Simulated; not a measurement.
**Run report: SnH5OF, geometry relaxation (part 1 of 2)**

- system: SnH5OF
- method: RKS PBE0/def2-SVP

The input holds or restrains some coordinates. It belongs to a series of runs on one base structure; here: pulled along the bonds that form and break, towards end B.

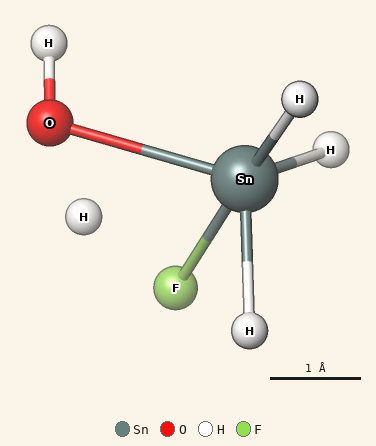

Figure 1. The input geometry (ball-and-stick view, seen at a tilt). Sticks mark near contacts.

### Input file
```yaml
crystal:
  periodic: [false, false, false]
  atoms:
    - { symbol: Sn, position_ang: [0.0, 0.0, 0.0] }
    - { symbol: O, position_ang: [0.0, 0.0, 2.31] }
    - { symbol: H, position_ang: [-0.9095, -0.2814, 2.6471] }
    - { symbol: H, position_ang: [1.6408, 0.0, -0.5794] }
    - { symbol: H, position_ang: [-0.8195, 1.4198, -0.5794] }
    - { symbol: H, position_ang: [-0.8195, -1.4198, -0.5794] }
    - { symbol: F, position_ang: [1.1326, -1.7199, 0.6842] }
    - { symbol: H, position_ang: [0.7397, -1.1233, 1.8212] }
basis:
  gaussian: { orbitals: def2-SVP }
hamiltonian:
  xc: pbe0
relax:
  f_tol: 0.15
  max_steps: 25
  restrain:
    - { distance: [0, 6], at: 1.87, k: 30.0 }
    - { distance: [7, 1], at: 1.01, k: 30.0 }
    - { distance: [0, 1], at: 3.16, k: 30.0 }
    - { distance: [7, 6], at: 2.12, k: 30.0 }
```

Hardware: 1 thread of Arm Neoverse N1, 24 GiB of memory available, shared host.

Launch command:
```bash
dft run input.yaml --threads 1 --pin off --max-ram 2048MiB --backend cpu --events-out ev --progress --plain --runs-dir out
```

### Output
```
The last accepted step is kept in [file] (removed where the run ends without a failure and the disk answers)
Engine: dft, aarch64-unknown-linux-gnu
Functional definition: PBE0
  parameter a = 0.25
  parameter kappa = 0.804
  parameter beta = 0.06672455060314922
  exchange = (1 - a)*pbe_x(kappa = kappa, mu = beta*pi^2/3) + a*exact_x
  correlation = pbe_c(beta = beta)
924 factors; integrals over basis functions are off by at most 3.1e-4 eV
mean field evaluation 1: about -10661.6961 eV, gradient 5.0e1 eV
mean field evaluation 2: about -10652.0560 eV, gradient 8.6e1 eV
mean field evaluation 4: about -10666.0043 eV, gradient 4.9e0 eV
mean field evaluation 8: about -10666.0756 eV, gradient 1.3e-1 eV
mean field evaluation 16: about -10666.0756 eV, gradient 3.0e-5 eV
mean field -10666.07562634 eV, -391.9710495424 hartree, gradient 3.0e-5 eV, S^2 0.000000; 0 other end points of the search recorded, 0 dependent functions left out
the calculation of the forces begins
reference -10666.07565454 eV, -391.9710505786 hartree; 22, 22 occupied and 57, 57 virtual orbitals, 924 factors
relax step   1: F+E_penalty+E_count = -10666.07562634 eV  Δ(F+E_penalty+E_count) = +0.000e0 eV  max|allowed force component| = 3.917e0 eV/Å  E_restraint = 23.90775397 eV  max|allowed force component, restraints' pulls added| = 2.358e1 eV/Å  Δτ_max = 0.0000 Å  (25 SCF iters, accepted)
  distance Sn 0 - F 6 = 2.1700 Å
  distance H 7 - O 1 = 1.4310 Å
  distance Sn 0 - O 1 = 2.3100 Å
  distance H 7 - F 6 = 1.3428 Å
these checks for a lower state are left out or cut short: starts, cluster_reference, orbital_swaps, neighbouring_geometries, increment
924 factors; integrals over basis functions are off by at most 3.6e-4 eV
mean field -10665.96433202 eV, -391.9669595514 hartree, gradient 1.6e-5 eV, S^2 0.000000; 0 other end points of the search recorded, 0 dependent functions left out
[... from here on the field's lines of each further geometry are left out, up to the last ...]
relax step   2: F+E_penalty+E_count = -10665.96433202 eV  Δ(F+E_penalty+E_count) = +1.113e-1 eV  max|allowed force component| = 2.919e0 eV/Å  E_restraint = 9.71260990 eV  max|allowed force component, restraints' pulls added| = 1.699e1 eV/Å  Δτ_max = 0.1936 Å  (34 SCF iters, accepted)
relax step   3: F+E_penalty+E_count = -10666.25436731 eV  Δ(F+E_penalty+E_count) = -2.900e-1 eV  max|allowed force component| = 1.970e0 eV/Å  E_restraint = 2.75705934 eV  max|allowed force component, restraints' pulls added| = 7.653e0 eV/Å  Δτ_max = 0.1948 Å  (35 SCF iters, accepted)
relax step   4: F+E_penalty+E_count = -10666.64422330 eV  Δ(F+E_penalty+E_count) = -3.899e-1 eV  max|allowed force component| = 1.995e0 eV/Å  E_restraint = 0.24776508 eV  max|allowed force component, restraints' pulls added| = 2.386e0 eV/Å  Δτ_max = 0.1942 Å  (29 SCF iters, accepted)
relax step   5: F+E_penalty+E_count = -10667.22588864 eV  Δ(F+E_penalty+E_count) = -5.817e-1 eV  max|allowed force component| = 1.457e0 eV/Å  E_restraint = 0.19831031 eV  max|allowed force component, restraints' pulls added| = 1.574e0 eV/Å  Δτ_max = 0.2000 Å  (29 SCF iters, accepted)
relax step   6: F+E_penalty+E_count = -10667.62180749 eV  Δ(F+E_penalty+E_count) = -3.959e-1 eV  max|allowed force component| = 1.410e0 eV/Å  E_restraint = 0.05091107 eV  max|allowed force component, restraints' pulls added| = 5.962e-1 eV/Å  Δτ_max = 0.1983 Å  (28 SCF iters, accepted)
relax step   7: F+E_penalty+E_count = -10667.87048712 eV  Δ(F+E_penalty+E_count) = -2.487e-1 eV  max|allowed force component| = 1.138e0 eV/Å  E_restraint = 0.04339331 eV  max|allowed force component, restraints' pulls added| = 6.919e-1 eV/Å  Δτ_max = 0.1909 Å  (28 SCF iters, accepted)
relax step   8: F+E_penalty+E_count = -10667.99248143 eV  Δ(F+E_penalty+E_count) = -1.220e-1 eV  max|allowed force component| = 1.056e0 eV/Å  E_restraint = 0.03834229 eV  max|allowed force component, restraints' pulls added| = 3.109e-1 eV/Å  Δτ_max = 0.1996 Å  (29 SCF iters, accepted)
relax step   9: F+E_penalty+E_count = -10668.03887213 eV  Δ(F+E_penalty+E_count) = -4.639e-2 eV  max|allowed force component| = 9.529e-1 eV/Å  E_restraint = 0.03831894 eV  max|allowed force component, restraints' pulls added| = 5.965e-2 eV/Å  Δτ_max = 0.1892 Å  (28 SCF iters, accepted)
relax step  10: F+E_penalty+E_count = -10668.02547948 eV  Δ(F+E_penalty+E_count) = +1.339e-2 eV  max|allowed force component| = 1.385e0 eV/Å  E_restraint = 0.03297216 eV  max|allowed force component, restraints' pulls added| = 1.068e0 eV/Å  Δτ_max = 0.1979 Å  (28 SCF iters, rejected (line search))
relax step  11: F+E_penalty+E_count = -10668.04995205 eV  Δ(F+E_penalty+E_count) = -1.108e-2 eV  max|allowed force component| = 9.803e-1 eV/Å  E_restraint = 0.03766000 eV  max|allowed force component, restraints' pulls added| = 3.355e-1 eV/Å  Δτ_max = 0.0974 Å  (28 SCF iters, accepted)
relax step  12: F+E_penalty+E_count = -10668.07035822 eV  Δ(F+E_penalty+E_count) = -2.041e-2 eV  max|allowed force component| = 9.692e-1 eV/Å  E_restraint = 0.03734940 eV  max|allowed force component, restraints' pulls added| = 3.621e-1 eV/Å  Δτ_max = 0.0999 Å  (29 SCF iters, accepted)
relax step  13: F+E_penalty+E_count = -10668.06641588 eV  Δ(F+E_penalty+E_count) = +3.942e-3 eV  max|allowed force component| = 1.495e0 eV/Å  E_restraint = 0.03304668 eV  max|allowed force component, restraints' pulls added| = 1.265e0 eV/Å  Δτ_max = 0.1467 Å  (28 SCF iters, accepted)
relax step  14: F+E_penalty+E_count = -10668.14027539 eV  Δ(F+E_penalty+E_count) = -7.386e-2 eV  max|allowed force component| = 9.726e-1 eV/Å  E_restraint = 0.03642308 eV  max|allowed force component, restraints' pulls added| = 4.279e-1 eV/Å  Δτ_max = 0.1998 Å  (28 SCF iters, accepted)
relax step  15: F+E_penalty+E_count = -10668.17856743 eV  Δ(F+E_penalty+E_count) = -3.829e-2 eV  max|allowed force component| = 9.774e-1 eV/Å  E_restraint = 0.03820904 eV  max|allowed force component, restraints' pulls added| = 8.576e-2 eV/Å  Δτ_max = 0.2000 Å  (27 SCF iters, accepted)
relax step  16: F+E_penalty+E_count = -10668.18473414 eV  Δ(F+E_penalty+E_count) = -6.167e-3 eV  max|allowed force component| = 1.042e0 eV/Å  E_restraint = 0.04078798 eV  max|allowed force component, restraints' pulls added| = 7.252e-1 eV/Å  Δτ_max = 0.1971 Å  (28 SCF iters, accepted)
the calculation of the forces begins
reference -10668.19705417 eV, -392.0490105770 hartree; 22, 22 occupied and 57, 57 virtual orbitals, 924 factors
relax step  17: F+E_penalty+E_count = -10668.19702455 eV  Δ(F+E_penalty+E_count) = -1.229e-2 eV  max|allowed force component| = 9.892e-1 eV/Å  E_restraint = 0.03700398 eV  max|allowed force component, restraints' pulls added| = 1.319e-1 eV/Å  Δτ_max = 0.2000 Å  (26 SCF iters, accepted)
```

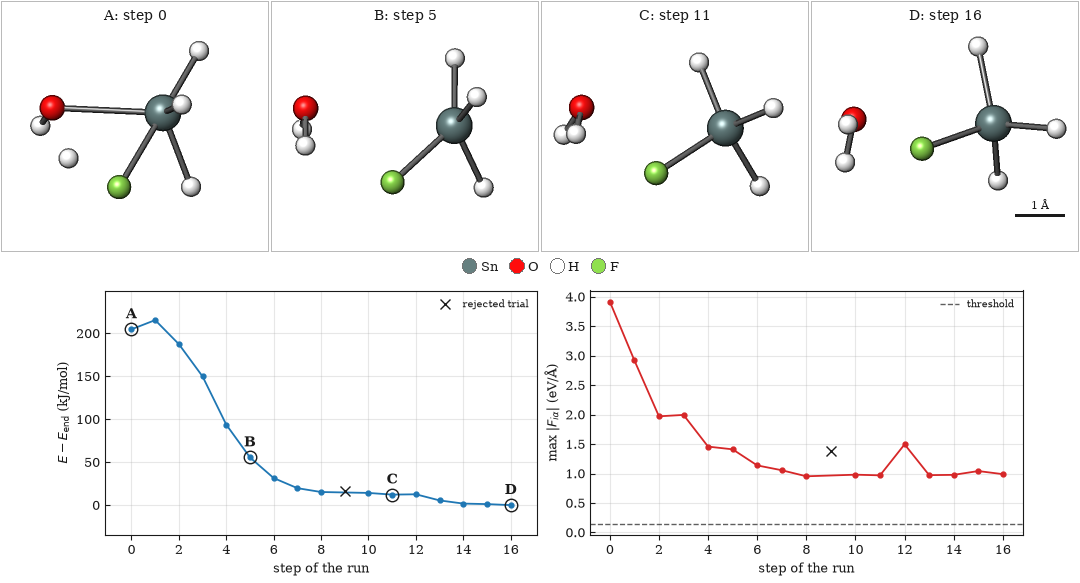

Figure 2. Frames of the restrained relaxation (ball-and-stick view, seen at a tilt) above the curves, on which the letters mark them (the first geometry is step 0 here and step 1 in the log).

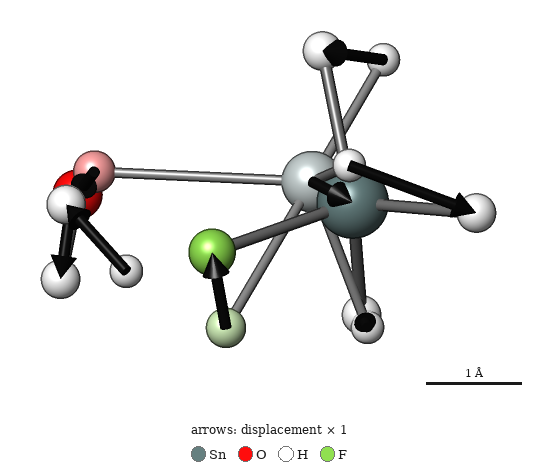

Figure 3. Start (faint) and end (solid) with the displacements as black arrows, at true length (ball-and-stick view, seen at a tilt). The two geometries are laid on each other by the best rigid fit. Over 16 geometry steps the energy falls by 204.7 kJ/mol. Largest force component: 3.9 eV/Å at the start, 0.99 eV/Å at the end. The line search rejected the trial step at point 9 (counted from 0) and went back. The largest move after the best rigid fit is that of H4, 1.44 Å. By element the largest moves are H 1.44 Å, F 0.85 Å, O 0.64 Å, Sn 0.63 Å. Among the contacts that change: Sn1–O2 2.310 → 3.156 Å, O2–H8 1.431 → 0.984 Å, Sn1–F7 2.170 → 1.912 Å, O2–H3 1.010 → 0.965 Å. New bonds form: O2–H8 (1.43 → 0.98 Å). Bonds break: Sn1–O2 (2.31 → 3.16 Å). Among the angles that change: H5–Sn1–F7 176.6° → 106.2°, H4–Sn1–F7 67.2° → 101.7°, H6–Sn1–F7 72.8° → 105.1°. (Atoms are counted from 1 in the order of the input.)

```
  distance Sn 0 - F 6 = 1.9119 Å
  distance H 7 - O 1 = 0.9837 Å
  distance Sn 0 - O 1 = 3.1562 Å
  distance H 7 - F 6 = 2.1199 Å
924 factors; integrals over basis functions are off by at most 9.1e-4 eV
mean field -10668.19702455 eV, -392.0490094886 hartree, gradient 2.4e-5 eV, S^2 0.000000; 1 other end points of the search recorded, 0 dependent functions left out
the calculation of the forces begins
reference -10668.19705417 eV, -392.0490105770 hartree; 22, 22 occupied and 57, 57 virtual orbitals, 924 factors
Total energy: -10668.19705417 eV, -392.0490105770 hartree
Atom 0 at     0.368789    -0.210202    -0.470488 Å, force    -0.709894     0.526239    -0.623521 eV/Å
Atom 1 at    -0.602994    -0.205076     2.532357 Å, force     0.739680    -0.298925    -0.045633 eV/Å
Atom 2 at    -1.074284    -1.037013     2.666290 Å, force     0.037186     0.072252    -0.015557 eV/Å
Atom 3 at     1.321889    -0.378879    -1.880741 Å, force     0.011354     0.009748    -0.076903 eV/Å
Atom 4 at     0.200684     1.406045     0.030074 Å, force    -0.021959     0.044881    -0.049329 eV/Å
Atom 5 at    -1.051962    -1.146008    -0.542291 Å, force    -0.074059     0.004375    -0.037504 eV/Å
Atom 6 at     1.463752    -1.064564     0.843512 Å, force     0.720879    -0.539990     0.989224 eV/Å
Atom 7 at     0.338726    -0.488904     2.545587 Å, force    -0.703188     0.181420    -0.140777 eV/Å
Dipole moment:    -0.217415    -0.098794    -0.229446 e Å
```

### Trajectory as extended XYZ (Å, eV, eV/Å), 17 frames, from step=1 to step=17
```
8
Properties=species:S:1:pos:R:3:forces:R:3 step=1 energy=-10666.07563
Sn    0.0000    0.0000    0.0000    0.2910  -0.2440  -0.9160
O     0.0000    0.0000    2.3100   -0.2083  -2.3575  -1.9545
H    -0.9095   -0.2814    2.6471    1.7481   0.3271  -0.6744
H     1.6408    0.0000   -0.5794   -0.3747   0.8812  -0.0650
H    -0.8195    1.4198   -0.5794   -0.1251   0.1278   0.6259
H    -0.8195   -1.4198   -0.5794   -0.4721   0.5763   0.0759
F     1.1326   -1.7199    0.6842   -0.4192   0.3423   3.9170
H     0.7397   -1.1233    1.8212   -0.4397   0.3467  -1.0089
```

Run time: the PBE0/def2-SVP relaxation behind this (8 atoms in its input) needed 97 s on one thread of Arm Neoverse N1. The machine was shared, and the program was a development build.
